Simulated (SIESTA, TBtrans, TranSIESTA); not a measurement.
**Cu(111) with the stacking steps - - -: electron transport**

A study of how the conductance of Cu(111) with the stacking steps - - - changes with the level of theory. The current runs along the third cell vector; the first and last atoms are layers of the leads.

Main program and level: SIESTA 5.4.2, TranSIESTA 5.4.2 and TBtrans 5.4.2; PBE, numerical atomic orbitals (DZP), PseudoDojo norm-conserving files converted to PSML; other levels are named step by step, in the first sound run; inputs show where later runs differ.

In doubt: a PseudoDojo file used here is known to give poor structures and forces, which bears on pressures, cells, forces and phonons.

## 1. Set-up

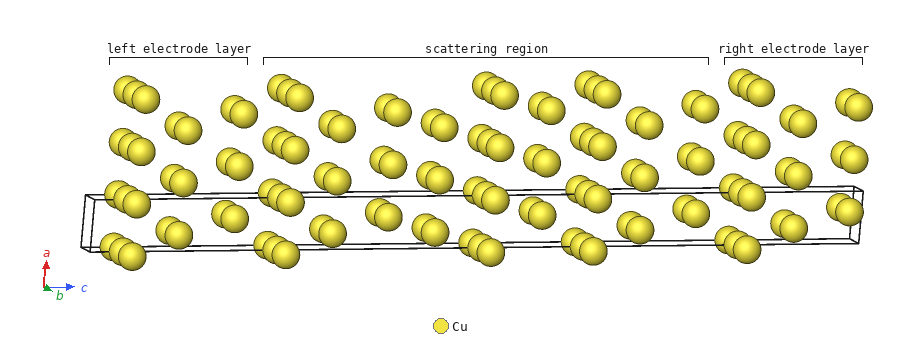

The starting structure, seen from the side, with the c axis across the page (copper yellow). 3×2×1 cells are drawn. Some periodic images of atoms are drawn too.

The cell holds 15 atoms: 15 Cu. Its edges and angles: a = 2.574 Å, b = 2.574 Å, c = 31.523 Å, α = 90.0°, β = 90.0°, γ = 60.0°. Regions: left electrode layer, 3 atoms (3 Cu); scattering region, 9 atoms (9 Cu); right electrode layer, 3 atoms (3 Cu). The structure's axis is c.

As a file:

```xyz
15
Lattice="2.5739 0.0000 0.0000 1.2869 2.2290 0.0000 0.0000 0.0000 31.5233" Properties=species:S:1:pos:R:3 pbc="T T T"
Cu    0.0000    0.0000    1.0508
Cu    1.2869    0.7430    3.1523
Cu    2.5739    1.4860    5.2539
Cu    0.0000    0.0000    7.3554
Cu    1.2869    0.7430    9.4570
Cu    2.5739    1.4860   11.5586
Cu    1.2869    0.7430   13.6601
Cu    0.0000    0.0000   15.7617
Cu    2.5739    1.4860   17.8632
Cu    0.0000    0.0000   19.9648
Cu    1.2869    0.7430   22.0663
Cu    2.5739    1.4860   24.1679
Cu    0.0000    0.0000   26.2694
Cu    1.2869    0.7430   28.3710
Cu    2.5739    1.4860   30.4725
```

## 2. Bulk run of the lead

First the electrode alone: a periodic run of one principal layer, saved for the self-energies. Its Fermi level is the reference for all that follows.

File ELEC.fdf:

```
SystemLabel ELEC
NumberOfAtoms 3
NumberOfSpecies 1
%block ChemicalSpeciesLabel
  1 29 Cu
%endblock ChemicalSpeciesLabel
LatticeConstant 1.0 Ang
%block LatticeVectors
  2.573869 0.000000 0.000000
  1.286934 2.229036 0.000000
  0.000000 0.000000 6.304665
%endblock LatticeVectors
AtomicCoordinatesFormat Ang
%block AtomicCoordinatesAndAtomicSpecies
  0.000000 0.000000 1.050777 1
  1.286934 0.743012 3.152332 1
  2.573869 1.486024 5.253887 1
%endblock AtomicCoordinatesAndAtomicSpecies
XC.Functional GGA
XC.Authors PBE
PAO.BasisSize DZP
PAO.EnergyShift 0.01 Ry
PAO.SplitNorm 0.15
Mesh.Cutoff 300 Ry
ElectronicTemperature 300 K
Spin non-polarized
MaxSCFIterations 200
SCF.MustConverge true
SCF.DM.Tolerance 0.0001
SCF.H.Tolerance 0.001 eV
SCF.Mixer.Method Pulay
SCF.Mixer.Weight 0.05
SCF.Mixer.History 10
WriteMullikenPop 1
%block kgrid.MonkhorstPack
  10 0 0 0.0
  0 10 0 0.0
  0 0 16 0.0
%endblock kgrid.MonkhorstPack
Diag.ParallelOverK true
TS.HS.Save true
TS.DE.Save true
```

On the command line:

```sh
$ OMP_NUM_THREADS=1 mpirun -n 4 siesta ELEC.fdf > dzp.lead.out
```

Log:

```text
[set-up: chosen lines alone; mixer, timer, moment and ruler lines and repeats of a warning are left out throughout]
                           *  WELCOME TO SIESTA  *
reinit: Reading from file ELEC.fdf
reinit: System Label: ELEC
Semicore shell(s) with  8 electrons included in the valence for Cu
%block PAO.Basis                 # Define Basis set
# WARNING: This information might be incomplete!
Cu                    5                    # Species label, number of l-shells
 n=3   0   1                         # n, l, Nzeta
   2.152
   1.000
 n=4   0   2                         # n, l, Nzeta
   6.292      4.520
   1.000      1.000
 n=3   1   1                         # n, l, Nzeta
   2.384
   1.000
 n=4   1   1                         # n, l, Nzeta
   6.292
   1.000
 n=3   2   2                         # n, l, Nzeta
   4.057      2.474
   1.000      1.000
%endblock PAO.Basis
siesta: System type = bulk
initatomlists: Number of atoms, orbitals, and projectors:      3    57    54
redata: Spin configuration                          = none
redata: Mesh Cutoff                                 =   300.0000 Ry
redata: Max. number of SCF Iter                     =      200
Total number of electrons:    57.000000
siesta: k-grid: Number of k-points = 860
Attempting to read DM from file... Failed...
InitMesh: MESH = 24 x 24 x 72 = 41472
InitMesh: Mesh cutoff (required, used) =   300.000   320.398 Ry
[...]
iscf     Eharris(eV)        E_KS(eV)     FreeEng(eV)     dDmax    Ef(eV) dHmax(eV)
   scf:    1   -15344.131937   -15433.377579   -15433.385289  1.852031  3.752233 26.736284
   scf:    2   -15457.492675   -15445.823510   -15445.830769  0.358534  2.918923 22.424273
   scf:    3   -15483.107431   -15474.978180   -15474.980257  1.241837 -0.849146  0.224823
   scf:    4   -15474.995008   -15474.990156   -15474.992374  0.023111 -0.817094  0.262112
   scf:    5   -15474.980132   -15474.987189   -15474.989606  0.070566 -0.986134  0.273293
   scf:    6   -15474.995264   -15474.992287   -15474.994626  0.016340 -0.992355  0.074581
   scf:    7   -15474.987157   -15474.990872   -15474.993134  0.008142 -1.040005  0.177979
   scf:    8   -15474.993247   -15474.992579   -15474.994893  0.005737 -1.014231  0.011071
mix: Pulay -- inversion failed, > SVD [rank/size] 4 / 7
   scf:    9   -15474.992582   -15474.992583   -15474.994900  0.000868 -1.014512  0.002954
   scf:   10   -15474.992582   -15474.992583   -15474.994900  0.000024 -1.014362  0.002208
   scf:   11   -15474.992583   -15474.992583   -15474.994900  0.000024 -1.014256  0.002043
   scf:   12   -15474.992583   -15474.992583   -15474.994900  0.000310 -1.012719  0.000623
   scf:   13   -15474.992583   -15474.992584   -15474.994899  0.000277 -1.013174  0.003967
   scf:   14   -15474.992582   -15474.992583   -15474.994900  0.000167 -1.012782  0.000613
   scf:   15   -15474.992583   -15474.992583   -15474.994900  0.000033 -1.012716  0.000002
SCF Convergence by DM+H criterion
max |DM_out - DM_in|         :     0.0000325305
max |H_out - H_in|      (eV) :     0.0000022247
SCF cycle converged after 15 iterations
[...]
siesta: E_KS(eV) =           -15474.9926
[...]
Max    0.000018    constrained
[...]
siesta: Final energy (eV):
siesta:  Band Struct. =   -2094.296909
siesta:       Kinetic =    7095.382600
siesta:       Hartree =    4651.602925
siesta:         Edftu =       0.000000
siesta:       Eso     =       0.000000
siesta:    Ext. field =       0.000000
siesta:         Exch. =   -1806.920002
siesta:         Corr. =     -95.827488
siesta:     Bulk bias =       0.000000
siesta:   Exch.-corr. =   -1902.747491
siesta:  Ion-electron =  -16525.326271
siesta:       Ion-ion =   -8793.904346
siesta:       Ekinion =       0.000000
siesta: D3 dispersion =       0.000000
siesta:         Total =  -15474.992583
siesta:         Fermi =      -1.012716
[...]
WARNING: BASIS_ENTHALPY and BASIS_HARRIS_ENTHALPY files are deprecated. They will be removed in future releases.
[...]
Mulliken Atomic Populations:
Atom #   charge [q] valence [e]  Species
     1    -0.000000   19.000000  Cu
     2     0.000000   19.000000  Cu
     3    -0.000000   19.000000  Cu
--------------------
 Total     0.000000
[...]
Job completed
Job completed
```

The job ended after 11 s (4 MPI ranks of Intel Xeon Platinum 8488C (Sapphire Rapids), shared host; peak memory 0.67 GiB).

This step gave:

- free energy: -15474.9949 eV
- Fermi energy: -1.013 eV
- orbitals: 57
- largest coupling past the next principal layer: 0 eV

SIESTA lists orbital radii in bohr. The longest on the lead's atoms, 6.29 bohr, is 3.33 Å, so two such orbitals overlap up to 6.66 Å; the nearest atoms of layers two apart are 8.54 Å apart. The projectors of the pseudopotentials let the Hamiltonian reach a little farther than the overlap.

A principal layer may touch only the next one. The stored Hamiltonian has no element past the next layer.

## 3. Self-consistent junction, 0 V, case PBE, DZP

This step: PBE, numerical atomic orbitals (DZP), PseudoDojo norm-conserving files converted to PSML; open system by non-equilibrium Green functions (TranSIESTA 5.4.2).

The scattering region is made self-consistent with the leads attached; the density comes from a contour in the complex plane, and the charge is free to flow in or out.

File DEV.fdf:

```
SystemLabel DEV
NumberOfAtoms 15
NumberOfSpecies 1
%block ChemicalSpeciesLabel
  1 29 Cu
%endblock ChemicalSpeciesLabel
LatticeConstant 1.0 Ang
%block LatticeVectors
  2.573869 0.000000 0.000000
  1.286934 2.229036 0.000000
  0.000000 0.000000 31.523325
%endblock LatticeVectors
AtomicCoordinatesFormat Ang
%block AtomicCoordinatesAndAtomicSpecies
  0.000000 0.000000 1.050777 1
  1.286934 0.743012 3.152332 1
  2.573869 1.486024 5.253887 1
  0.000000 0.000000 7.355442 1
  1.286934 0.743012 9.456997 1
  2.573869 1.486024 11.558552 1
  1.286934 0.743012 13.660107 1
  0.000000 0.000000 15.761662 1
  2.573869 1.486024 17.863217 1
  0.000000 0.000000 19.964772 1
  1.286934 0.743012 22.066327 1
  2.573869 1.486024 24.167882 1
  0.000000 0.000000 26.269437 1
  1.286934 0.743012 28.370992 1
  2.573869 1.486024 30.472547 1
%endblock AtomicCoordinatesAndAtomicSpecies
XC.Functional GGA
XC.Authors PBE
PAO.BasisSize DZP
PAO.EnergyShift 0.01 Ry
PAO.SplitNorm 0.15
Mesh.Cutoff 300 Ry
ElectronicTemperature 300 K
Spin non-polarized
MaxSCFIterations 200
SCF.MustConverge true
SCF.DM.Tolerance 0.002
SCF.H.Tolerance 0.03 eV
TS.SCF.DM.Tolerance 0.0001
TS.SCF.H.Tolerance 2.205e-04 Ry
SCF.Mixer.Method Pulay
SCF.Mixer.Weight 0.05
SCF.Mixer.History 10
WriteMullikenPop 1
%block kgrid.MonkhorstPack
  10 0 0 0.0
  0 10 0 0.0
  0 0 2 0.0
%endblock kgrid.MonkhorstPack
%block TS.Elecs
  Left
  Right
%endblock TS.Elecs
%block TS.Elec.Left
  HS ELEC.TSHS
  DM-init bulk
  chemical-potential Left
  semi-inf-direction -A3
  electrode-position 1
  bulk true
  Eta 0.0001 eV
  Out-of-core true
  tbt.Out-of-core false
%endblock TS.Elec.Left
%block TS.Elec.Right
  HS ELEC.TSHS
  DM-init bulk
  chemical-potential Right
  semi-inf-direction +A3
  electrode-position end -1
  bulk true
  Eta 0.0001 eV
  Out-of-core true
  tbt.Out-of-core false
%endblock TS.Elec.Right
%block TS.ChemPots
  Left
  Right
%endblock TS.ChemPots
%block TS.ChemPot.Left
  mu V/2
  contour.eq
    begin
      C-Left
      T-Left
    end
%endblock TS.ChemPot.Left
%block TS.Contour.C-Left
  part circle
  from -130.0 eV + V/2 to -10 kT + V/2
  points 40
  method g-legendre
%endblock TS.Contour.C-Left
%block TS.Contour.T-Left
  part tail
  from prev to inf
  points 10
  method g-fermi
%endblock TS.Contour.T-Left
%block TS.ChemPot.Right
  mu -V/2
  contour.eq
    begin
      C-Right
      T-Right
    end
%endblock TS.ChemPot.Right
%block TS.Contour.C-Right
  part circle
  from -130.0 eV - V/2 to -10 kT - V/2
  points 40
  method g-legendre
%endblock TS.Contour.C-Right
%block TS.Contour.T-Right
  part tail
  from prev to inf
  points 10
  method g-fermi
%endblock TS.Contour.T-Right
TS.Elecs.Neglect.Principal true
TS.Contours.Eq.Pole 2.5 eV
%block TS.Contours.nEq
  neq
%endblock TS.Contours.nEq
%block TS.Contour.nEq.neq
  part line
  from -|V|/2 - 5 kT to |V|/2 + 5 kT
  delta 0.02 eV
  method mid-rule
%endblock TS.Contour.nEq.neq
Diag.ParallelOverK true
SaveElectrostaticPotential true
DM.UseSaveDM true
SolutionMethod transiesta
TS.Voltage 0 eV
TS.SCF.dQ.Converge false
TS.Contours.nEq.Eta 0.005 eV
```

On the command line:

```sh
$ OMP_NUM_THREADS=1 mpirun -n 4 siesta DEV.fdf > dzp.scf0.out
```

Log:

```text
[set-up: chosen lines alone; mixer, timer, moment and ruler lines and repeats of a warning are left out throughout]
                           *  WELCOME TO SIESTA  *
reinit: Reading from file DEV.fdf
reinit: System Label: DEV
Semicore shell(s) with  8 electrons included in the valence for Cu
# WARNING: This information might be incomplete!
siesta: System type = bulk
initatomlists: Number of atoms, orbitals, and projectors:     15   285   270
redata: Spin configuration                          = none
redata: Mesh Cutoff                                 =   300.0000 Ry
redata: Max. number of SCF Iter                     =      200
Total number of electrons:   285.000000
siesta: k-grid: Number of k-points = 116
Electrode: Left has very few k-points in the semi-infinite direction, at least 20 is recommended.
ts: Voltage                                         =    0.0000 Volts
ts: Electronic temperature                          =  300.000000 K
ts: Solution method                                 =    BTD
ts:           >> Electrodes <<
ts: >> Left
ts:   Semi-infinite direction for electrode         = negative wrt. E3
ts:   Chemical shift                                =    0.000000 eV
ts:   Electronic temperature                        =  300.000000 K
ts:   Bulk H, S in electrode region                 =    T
ts: >> Right
ts:   Semi-infinite direction for electrode         = positive wrt. E3
ts:   Chemical shift                                =    0.000000 eV
ts:   Electronic temperature                        =  300.000000 K
ts:   Bulk H, S in electrode region                 =    T
ts:            >> Residual contour <<
ts:    Number of poles                              =   16
ts:          >> Equilibrium contour <<
 Left principal cell is perfect!
 Right principal cell is perfect!
Attempting to read DM, EDM from TSDE file... Failed...
Attempting to read DM from file... Failed...
transiesta: Initialization run using siesta
InitMesh: MESH = 24 x 24 x 360 = 207360
InitMesh: Mesh cutoff (required, used) =   300.000   320.398 Ry
[...]
iscf     Eharris(eV)        E_KS(eV)     FreeEng(eV)     dDmax    Ef(eV) dHmax(eV)
   scf:    1   -76720.790695   -77166.934561   -77166.968015  2.064752  3.750299 31.485752
   scf:    2   -77210.468243   -77204.533551   -77204.562252  0.398377  2.787148123.633869
   scf:    3   -76669.336241   -76989.509755   -76989.538093  0.066049  3.321537326.711361
   scf:    4   -77076.690214   -77050.011954   -77050.039361  0.521807  1.420504318.045703
   scf:    5   -77295.151682   -77360.653100   -77360.662560  0.876549 -2.722267 60.472302
   scf:    6   -77365.702371   -77363.268138   -77363.277935  0.021305 -2.575088 54.529211
   scf:    7   -77375.461515   -77370.153137   -77370.164602  0.016124 -2.446105 34.971525
   scf:    8   -77374.337877   -77372.441384   -77372.452760  0.005680 -2.450178 24.930720
   scf:    9   -77375.736645   -77374.725120   -77374.735874  0.013540 -2.375504  6.571155
   scf:   10   -77374.248954   -77374.550741   -77374.561776  0.009784 -2.503558  7.673687
   scf:   11   -77374.141768   -77374.370374   -77374.381626  0.005817 -2.584174  7.840009
   scf:   12   -77373.018645   -77373.866941   -77373.878250  0.005270 -2.587766 14.597447
   scf:   13   -77369.790778   -77373.717685   -77373.728153  0.072734 -2.534172 16.981074
   scf:   14   -77374.296793   -77374.903368   -77374.913551  0.032827 -2.488059  3.434337
   scf:   15   -77374.895042   -77374.948046   -77374.958202  0.009871 -2.542813  0.819316
   scf:   16   -77374.952669   -77374.950510   -77374.960660  0.000289 -2.540697  0.846973
   scf:   17   -77374.951589   -77374.951183   -77374.961332  0.000997 -2.538791  0.955049
   scf:   18   -77374.951684   -77374.961831   -77374.971892  0.019008 -2.600422  1.374701
   scf:   19   -77374.962245   -77374.962194   -77374.972252  0.000374 -2.599437  1.242713
   scf:   20   -77374.967558   -77374.966412   -77374.976531  0.011760 -2.540151  0.281446
   scf:   21   -77374.945782   -77374.959623   -77374.969739  0.005616 -2.558014  1.833081
   scf:   22   -77374.968861   -77374.966533   -77374.976679  0.007164 -2.533950  0.545788
   scf:   23   -77374.966285   -77374.966882   -77374.976981  0.009756 -2.593461  0.228675
   scf:   24   -77374.967905   -77374.967590   -77374.977690  0.002837 -2.586006  0.031228
[... further lines left out ...]
ts-q:   170.750    56.763     0.294    56.763     0.277  0.837E-01
ts-scf:    4   -86120.346271   -86115.935882   -86115.935882  0.050897 -2.598055  4.917712
ts-q:   170.764    56.763     0.244    56.763     0.241  0.125E-01
ts-scf:    5   -86113.210045   -86114.698538   -86114.698538  0.018919 -2.598055  0.345868
ts-q:   170.763    56.763     0.239    56.763     0.241  0.636E-02
ts-scf:    6   -86114.503608   -86114.606396   -86114.606396  0.002161 -2.598055  0.161381
ts-q:   170.763    56.763     0.238    56.763     0.237  0.157E-02
ts-scf:    7   -86114.447377   -86114.530797   -86114.530797  0.001310 -2.598055  0.059318
ts-q:   170.763    56.763     0.238    56.763     0.237  0.884E-03
ts-scf:    8   -86114.499217   -86114.515552   -86114.515552  0.000340 -2.598055  0.079399
ts-q:   170.764    56.763     0.237    56.763     0.237  0.603E-03
ts-scf:    9   -86114.465839   -86114.490923   -86114.490923  0.000594 -2.598055  0.043920
ts-q:   170.763    56.763     0.236    56.763     0.236 -0.104E-02
ts-scf:   10   -86114.431531   -86114.462534   -86114.462534  0.000298 -2.598055  0.017093
ts-q:   170.764    56.763     0.237    56.763     0.237  0.726E-03
ts-scf:   11   -86114.500185   -86114.479976   -86114.479976  0.000305 -2.598055  0.029803
ts-q:   170.763    56.763     0.236    56.763     0.237 -0.236E-03
ts-scf:   12   -86114.456738   -86114.469117   -86114.469117  0.000175 -2.598055  0.005063
ts-q:   170.763    56.763     0.236    56.763     0.236 -0.654E-03
ts-scf:   13   -86114.462753   -86114.466266   -86114.466266  0.000150 -2.598055  0.013213
ts-q:   170.763    56.763     0.236    56.763     0.237 -0.275E-03
ts-scf:   14   -86114.477542   -86114.471605   -86114.471605  0.000061 -2.598055  0.004407
ts-q:   170.763    56.763     0.236    56.763     0.237 -0.279E-03
ts-scf:   15   -86114.473831   -86114.472722   -86114.472722  0.000023 -2.598055  0.002857
SCF Convergence by DM+H criterion
max |DM_out - DM_in|         :     0.0000230057
max |H_out - H_in|      (eV) :     0.0028574623
     Q(TS) - Q(dev)          :    -0.0002793512
SCF cycle converged after 15 iterations
[...]
siesta: E_KS(eV) =           -77374.9361
[...]
Max    0.224342    constrained
[...]
Max    0.033028    constrained
[...]
transiesta: Charge distribution, target =    285.00000
Total charge                  [Q]  :    284.99972
Device                        [D]  :    170.76329
Left                          [E1] :    56.76342
Left                 / device [C1] :     0.23643
Right                         [E2] :    56.76342
Right                / device [C2] :     0.23658
Other                         [O]  :      0.23658
Excess charge                [dQ]  : -2.79351E-04
[...]
siesta: Final energy (eV):
siesta:  Band Struct. =  -10920.626164
siesta:       Kinetic =   35476.818029
siesta:       Hartree =   22809.086626
siesta:         Edftu =       0.000000
siesta:       Eso     =       0.000000
siesta:    Ext. field =       0.000000
siesta:         Exch. =   -9034.588822
siesta:         Corr. =    -479.136476
siesta:     Bulk bias =       0.000000
siesta:   Exch.-corr. =   -9513.725298
siesta:  Ion-electron =  -82177.852402
siesta:       Ion-ion =  -43969.263038
siesta:       Ekinion =       0.000000
siesta: D3 dispersion =       0.000000
siesta:         Total =  -77374.936082
ts:         E-dN  =       0.000000
ts:     Band Stru =   -6545.734032
ts:       Kinetic =   21289.278217
ts:      Ion-elec =  -76729.849229
ts:         Total =  -86114.472722
siesta:         Fermi =      -2.598055
siesta: Atomic forces (eV/Ang):
siesta:      1    0.000000   -0.000000   -0.000236
siesta:      2    0.000009   -0.000001    0.000434
siesta:      3   -0.000045   -0.000020    0.209818
siesta:      4    0.000008    0.000005    0.033028
siesta:      5    0.000007   -0.000002    0.021835
siesta:      6   -0.000116   -0.000061    0.006803
siesta:      7    0.000010   -0.000001   -0.016380
siesta:      8    0.000002    0.000001    0.016604
siesta:      9    0.000093    0.000060   -0.006444
siesta:     10    0.000004    0.000002   -0.021432
siesta:     11    0.000010   -0.000000   -0.002865
siesta:     12   -0.000020   -0.000006   -0.010060
siesta:     13    0.000033    0.000019   -0.224342
siesta:     14    0.000015    0.000003   -0.006431
siesta:     15   -0.000011   -0.000001   -0.000066
siesta: ----------------------------------------
siesta:    Tot    0.000000    0.000000    0.000266
[...]
WARNING: BASIS_ENTHALPY and BASIS_HARRIS_ENTHALPY files are deprecated. They will be removed in future releases.
[...]
Mulliken Atomic Populations:
Atom #   charge [q] valence [e]  Species
     1    -0.000000   19.000000  Cu
     2     0.000051   18.999949  Cu
     3     0.000025   18.999975  Cu
     4    -0.001353   19.001353  Cu
     5     0.001593   18.998407  Cu
     6    -0.000013   19.000013  Cu
     7    -0.000145   19.000145  Cu
     8    -0.000142   19.000142  Cu
     9    -0.000015   19.000015  Cu
    10     0.001561   18.998439  Cu
    11    -0.001445   19.001445  Cu
    12     0.000162   18.999838  Cu
    13    -0.000007   19.000007  Cu
    14     0.000007   18.999993  Cu
    15    -0.000000   19.000000  Cu
--------------------
 Total     0.000279
[...]
Job completed
Job completed
```

Run time: 2.2 min. Hardware: 4 MPI ranks; peak memory 0.86 GiB.

This step gave:

```yaml
orbitals: 285
excess_charge_of_the_open_region: -2.79e-4 e
```

The open region is not held to a fixed charge; it ends 2.8e-4 electron under neutrality, which is small.

(Part 1 of 3 ends here.)

[Logs are printed without paths, hosts, clocks, repeated set-up lines and the standing remarks that a program may print on its own settings, such as how far it seeks lower states.]

[Hosts, paths, dates, database ids (printed as entryN), source tags and the programs' standing remarks are cut or masked in the printed files.]

[The hand estimate by Mott's formula is printed only where it lies within 25 % of the full integral.]
